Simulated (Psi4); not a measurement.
# Single-point calculation, with input and output: C2H3F3O

- system: C2H3F3O
- method: PBE/cc-pVTZ, RKS (Psi4 1.11)

The geometry comes from this level: GFN2-xTB.

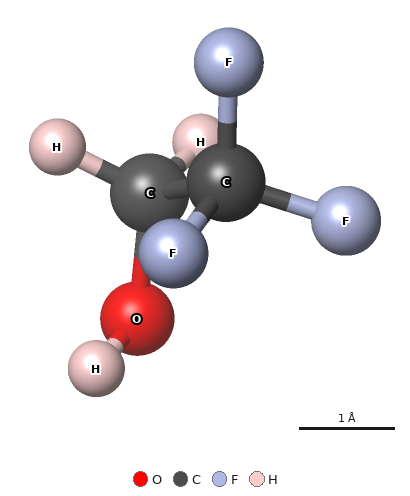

Fig. 1: The structure as given in the input (ball-and-stick view, seen at a tilt). Bond lengths as drawn: C–C 1.53 Å, C–F 1.33 to 1.35 Å, C–H 1.09 to 1.10 Å, C–O 1.39 Å and H–O 0.97 Å.

### Results in brief

```csv
quantity,value
outcome,converged
total energy,−452.491820 hartree
basis functions,222
HOMO,−6.93 eV
LUMO,0.10 eV
dipole moment,1.47 D
hardware,"1 thread of AMD EPYC (Zen 5), 64 GiB of memory available, shared host"
wall time,17 s
peak memory,0.91 GiB
```

### The input (input.in)
```
memory 1600 MB

molecule molecule1 {
  0 1
  O      0.298110    -1.508670    -0.505880
  C      0.135200    -0.538000     0.477190
  C     -0.345410     0.793960    -0.106010
  F     -1.555160     0.719260    -0.663300
  F      0.495590     1.229610    -1.061650
  F     -0.398810     1.750090     0.830870
  H      0.931930    -1.208650    -1.169690
  H     -0.625840    -0.905190     1.169890
  H      1.064380    -0.332420     1.028580
  symmetry c1
}

set globals {
  basis cc-pVTZ
  reference rks
  scf_type df
  guess sadno
}

energy_value, wavefunction = energy("pbe", return_wfn=True)
```

Run as:
```bash
psi4 input.in input.out -n 1
```

### The program's output
```
Psi4 1.11 release

   => Loading Basis Set <=

    Name: CC-PVTZ
    Role: ORBITAL
    Keyword: BASIS

         ---------------------------------------------------------
                                   SCF
                              RKS Reference
                        1 Threads,   1525 MiB Core
         ---------------------------------------------------------

  ==> Geometry <==

    Molecular point group: c1
    Full point group: C1

    Geometry (in Angstrom), charge = 0, multiplicity = 1:

       Center              X                  Y                   Z               Mass
    ------------   -----------------  -----------------  -----------------  -----------------
         O            0.538876989958    -1.976100467779    -0.310040537901    15.994914619570
         C            0.375966989958    -1.005430467779     0.673029462099    12.000000000000
         C           -0.104643010042     0.326529532221     0.089829462099    12.000000000000
         F           -1.314393010042     0.251829532221    -0.467460537901    18.998403162730
         F            0.736356989958     0.762179532221    -0.865810537901    18.998403162730
         F           -0.158043010042     1.282659532221     1.026709462099    18.998403162730
         H            1.172696989958    -1.676080467779    -0.973850537901     1.007825032230
         H           -0.385073010042    -1.372620467779     1.365729462099     1.007825032230
         H            1.305146989958    -0.799850467779     1.224419462099     1.007825032230

  Running in c1 symmetry.

  Rotational constants: A =      0.17881  B =      0.09383  C =      0.09269 [cm^-1]
  Rotational constants: A =   5360.48945  B =   2813.06313  C =   2778.78485 [MHz]
  Nuclear repulsion =  273.882881490205818

  Charge       = 0
  Multiplicity = 1
  Electrons    = 50
  Nalpha       = 25
  Nbeta        = 25

  ==> Algorithm <==

  SCF Algorithm Type is DF.
  DIIS enabled.
  MOM disabled.
  Fractional occupation disabled.
  Guess Type is SADNO.
  Energy threshold   = 1.00e-06
  Density threshold  = 1.00e-06
  Integral threshold = 1.00e-12

  ==> Primary Basis <==

  Basis Set: CC-PVTZ
    Blend: CC-PVTZ
    Number of shells: 78
    Number of basis functions: 222
    Number of Cartesian functions: 255
    Spherical Harmonics?: true
    Max angular momentum: 3

  ==> DFT Potential <==

   => LibXC <=

    Version 7.1.2

   => Composite Functional: PBE <=

    PBE GGA Exchange-Correlation Functional

    Deriv               =              1
    GGA                 =           TRUE
    Meta                =          FALSE

    Exchange Hybrid     =          FALSE
    MP2 Hybrid          =          FALSE

   => Exchange Functionals <=

    1.0000     XC_GGA_X_PBE

   => Correlation Functionals <=

    1.0000     XC_GGA_C_PBE

   => LibXC Density Thresholds  <==

    XC_GGA_C_PBE:  1.00E-12
    XC_GGA_X_PBE:  1.00E-15

   => Molecular Quadrature <=

    Radial Scheme          =       TREUTLER
    Pruning Scheme         =           NONE
    Nuclear Scheme         =       TREUTLER

    Blocking Scheme        =         OCTREE
    BS radius alpha        =              1
    Pruning alpha          =              1
    Radial Points          =             75
    Spherical Points       =            302
    Total Points           =         193634
    Total Blocks           =           1490
    Max Points             =            256
    Max Functions          =            222
    Weights Tolerance      =       1.00E-15

   => Loading Basis Set <=

    Name: (CC-PVTZ AUX)
    Role: JKFIT
    Keyword: DF_BASIS_SCF

  ==> Integral Setup <==

  DFHelper Memory: AOs need 0.214 GiB; user supplied 0.214 GiB.
  SCF_SUBTYPE=INCORE selected. In-core MEM_DF algorithm will be used.
  Using in-core AOs.

  ==> MemDFJK: Density-Fitted J/K Matrices <==

    J tasked:                   Yes
    K tasked:                    No
    wK tasked:                   No
    Memory [MiB]:               219
    Algorithm:                 Core
    Schwarz Cutoff:           1E-12
    Mask sparsity (%):       2.7839
    Fitting Condition:        1E-10

   => Auxiliary Basis Set <=

  Basis Set: (CC-PVTZ AUX)
    Blend: CC-PVTZ-JKFIT
    Number of shells: 180
    Number of basis functions: 564
    Number of Cartesian functions: 681
    Spherical Harmonics?: true
    Max angular momentum: 4

  Cached 50.0% of DFT collocation blocks in 0.458 [GiB].

  Minimum eigenvalue in the overlap matrix is 1.0899188964E-03.
  Reciprocal condition number of the overlap matrix is 1.6062676005E-04.
    Using symmetric orthogonalization.

  ==> Pre-Iterations <==

   -------------------------------------------------------
    Irrep   Nso     Nmo     Nalpha   Nbeta   Ndocc  Nsocc
   -------------------------------------------------------
     A        222     222      25      25      25       0
   -------------------------------------------------------
    Total     222     222      25      25      25       0
   -------------------------------------------------------

  ==> Iterations <==

                           Total Energy        Delta E     RMS |[F,P]|

   @DF-RKS iter   1:  -450.62156192961311   -4.50622e+02   1.10685e-02 ADIIS/DIIS
   @DF-RKS iter   2:  -448.39452262319844    2.22704e+00   1.62059e-02 ADIIS/DIIS
   @DF-RKS iter   3:  -452.25404164770146   -3.85952e+00   3.96682e-03 ADIIS/DIIS
   @DF-RKS iter   4:  -452.42171859414043   -1.67677e-01   2.20020e-03 ADIIS/DIIS
   @DF-RKS iter   5:  -452.48413732096316   -6.24187e-02   6.52747e-04 ADIIS/DIIS
   @DF-RKS iter   6:  -452.49095224876658   -6.81493e-03   2.32263e-04 ADIIS/DIIS
   @DF-RKS iter   7:  -452.49179650901078   -8.44260e-04   3.77876e-05 DIIS
   @DF-RKS iter   8:  -452.49181650282225   -1.99938e-05   1.39301e-05 DIIS
   @DF-RKS iter   9:  -452.49181948773230   -2.98491e-06   4.12824e-06 DIIS
   @DF-RKS iter  10:  -452.49181971600302   -2.28271e-07   1.47635e-06 DIIS
   @DF-RKS iter  11:  -452.49181975538511   -3.93821e-08   2.98788e-07 DIIS
  Energy and wave function converged.

  ==> Post-Iterations <==

   Electrons on quadrature grid:
      Ntotal   =   50.0000005370 ; deviation = 5.370e-07

    Orbital Energies [Eh]
    ---------------------

    Doubly Occupied:

       1A    -24.293339     2A    -24.291739     3A    -24.289688
       4A    -18.776518     5A    -10.121197     6A     -9.963001
       7A     -1.216943     8A     -1.128537     9A     -1.127360
      10A     -0.968892    11A     -0.699371    12A     -0.610724
      13A     -0.540608    14A     -0.538269    15A     -0.526462
      16A     -0.460750    17A     -0.422220    18A     -0.409614
      19A     -0.405841    20A     -0.377026    21A     -0.366462
      22A     -0.360013    23A     -0.349901    24A     -0.310562
      25A     -0.254736

    Virtual:

      26A      0.003755    27A      0.042177    28A      0.058697
      29A      0.078634    30A      0.121416    31A      0.148335
      32A      0.152172    33A      0.176088    34A      0.238908
      35A      0.275379    36A      0.278039    37A      0.294878
      38A      0.321689    39A      0.327985    40A      0.344244
      41A      0.388244    42A      0.397561    43A      0.419057
      44A      0.490172    45A      0.510579    46A      0.534634
      47A      0.564177    48A      0.585740    49A      0.634497
      50A      0.654966    51A      0.685765    52A      0.693603
      53A      0.749097    54A      0.780300    55A      0.794705
      56A      0.820519    57A      0.835537    58A      0.843334
      59A      0.864558    60A      0.887647    61A      0.894094
      62A      0.949029    63A      0.969232    64A      1.020808
      65A      1.038251    66A      1.058093    67A      1.093744
      68A      1.129075    69A      1.152831    70A      1.183627
      71A      1.197066    72A      1.233703    73A      1.245742
      74A      1.306348    75A      1.405671    76A      1.423847
      77A      1.594632    78A      1.657553    79A      1.702186
      80A      1.747225    81A      1.797041    82A      1.800314
      83A      1.839862    84A      1.861271    85A      1.868192
      86A      1.891872    87A      1.926373    88A      1.955263
      89A      1.979932    90A      2.002167    91A      2.040650
      92A      2.079812    93A      2.106960    94A      2.223144
      95A      2.244399    96A      2.253912    97A      2.315063
      98A      2.326953    99A      2.401999   100A      2.426328
     101A      2.473635   102A      2.489059   103A      2.561017
     104A      2.617432   105A      2.696926   106A      2.765328
     107A      2.797078   108A      2.808596   109A      2.826585
     110A      2.841761   111A      2.869688   112A      2.910385
     113A      2.924609   114A      2.985874   115A      2.999849
     116A      3.032830   117A      3.042791   118A      3.088126
     119A      3.120736   120A      3.163471   121A      3.229430
     122A      3.250335   123A      3.296189   124A      3.302561
     125A      3.347895   126A      3.373280   127A      3.398255
     128A      3.413706   129A      3.448289   130A      3.474774
     131A      3.511938   132A      3.542519   133A      3.630036
     134A      3.639141   135A      3.692435   136A      3.737240
     137A      3.762577   138A      3.817676   139A      3.838532
     140A      3.876641   141A      3.903173   142A      3.969892
     143A      4.013436   144A      4.051784   145A      4.108922
     146A      4.134680   147A      4.197903   148A      4.214027
     149A      4.381832   150A      4.570558   151A      4.596215
     152A      4.616208   153A      4.646459   154A      4.661121
     155A      4.721944   156A      4.736600   157A      4.746841
     158A      4.785821   159A      4.841577   160A      4.919296
     161A      4.951802   162A      5.044334   163A      5.136535
     164A      5.234221   165A      5.392949   166A      5.417484
     167A      5.588639   168A      5.708457   169A      5.831041
     170A      5.845336   171A      5.873062   172A      6.073000
     173A      6.326382   174A      6.499253   175A      6.558172
     176A      6.583487   177A      6.659733   178A      6.689130
     179A      6.696691   180A      6.698494   181A      6.701464
     182A      6.702852   183A      6.704169   184A      6.711967
     185A      6.716204   186A      6.721019   187A      6.802560
     188A      6.828506   189A      6.831825   190A      6.848530
     191A      6.878893   192A      6.933888   193A      6.934431
     194A      7.009899   195A      7.134111   196A      7.222461
     197A      7.228965   198A      7.276960   199A      7.348156
     200A      7.419628   201A      7.441006   202A      8.118361
     203A      8.124924   204A      8.148373   205A      8.240242
     206A      8.242279   207A      8.271585   208A      8.335031
     209A      8.527360   210A      8.595929   211A      8.599962
     212A      8.715309   213A      8.909454   214A      8.917317
     215A      8.920682   216A      8.929663   217A     10.201798
     218A     11.161040   219A     11.308365   220A     11.514023
     221A     11.968754   222A     12.513925

    Final Occupation by Irrep:
              A
    DOCC [    25 ]
    NA   [    25 ]
    NB   [    25 ]

  @DF-RKS Final Energy:  -452.49181975538511

   => Energetics <=

    Nuclear Repulsion Energy =            273.8828814902058184
    One-Electron Energy =               -1170.3913110909672923
    Two-Electron Energy =                 495.5241526181007998
    DFT Exchange-Correlation Energy =     -51.5075427727244417
    Empirical Dispersion Energy =           0.0000000000000000
    VV10 Nonlocal Energy =                  0.0000000000000000
    Total Energy =                       -452.4918197553851087

Computation Completed

Properties will be evaluated at   0.000000,   0.000000,   0.000000 [a0]

Properties computed using the SCF density matrix

 Multipole Moments:

 ------------------------------------------------------------------------------------
     Multipole            Electronic (a.u.)      Nuclear  (a.u.)        Total (a.u.)
 ------------------------------------------------------------------------------------

 L = 1.  Multiply by 2.5417464519 to convert [e a0] to [Debye]
 Dipole X            :         -2.1563020            2.6588815            0.5025795
 Dipole Y            :          5.5756277           -5.7839667           -0.2083391
 Dipole Z            :         -1.6044268            1.8029369            0.1985101
 Magnitude           :                                                    0.5791352

 ------------------------------------------------------------------------------------

	total time  =         15 seconds =       0.25 minutes

    Psi4 run time: 0:00:15.39
```

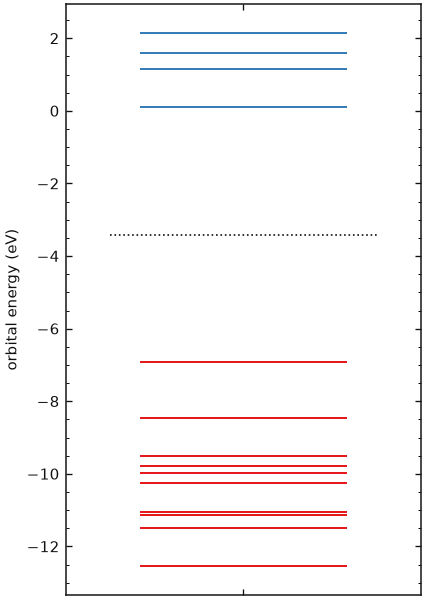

Fig. 2: Orbital energies near the frontier; the dotted line parts filled from empty levels, and levels within 0.02 eV of each other stand side by side. Highest filled −6.93 eV, lowest empty 0.10 eV, 7.03 eV apart.
